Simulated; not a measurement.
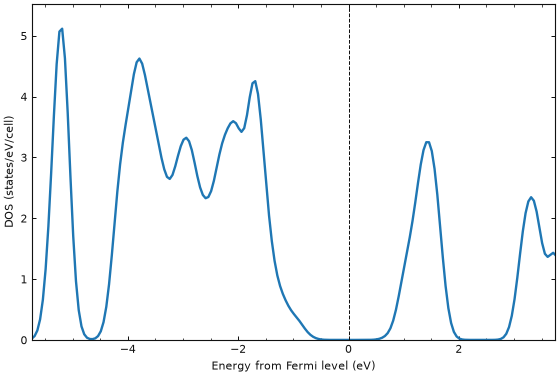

Density of states. Energies are counted from the Fermi level, put mid-gap where there is a gap. The curve is built from the levels of the k mesh with Gaussians 0.3 eV wide, which also blur the band edges.

System: CdIBr (slab), 3 atoms in the cell, 2H monolayer (Janus) type.

```yaml
crystal:
  lattice:
    - [4.03054, 0.00000, 0.00000]
    - [-2.01527, 3.49055, 0.00000]
    - [0.00000, 0.00000, 30.79011]
  atoms:
    - { symbol: Cd, position: [0.33333, 0.66667, 0.29499] }
    - { symbol: Br, position: [0.66667, 0.33333, 0.34950] }
    - { symbol: I, position: [0.66667, 0.33333, 0.23242] }
```

Method: DFT, PBE with spin-orbit coupling, plane waves, PAW, 12×12×1 k mesh.

**Metal or insulator, going by the density of states?**

There is a gap; over the k points computed it is 1.48 eV (direct among those points).

Cost: the run behind this (3 atoms in its input) took 15 s of wall time on 4 threads of AMD EPYC 9R45 (Zen 5), with a peak memory of 2.1 GiB. The host was shared, so the time is rough. The program was a development build.
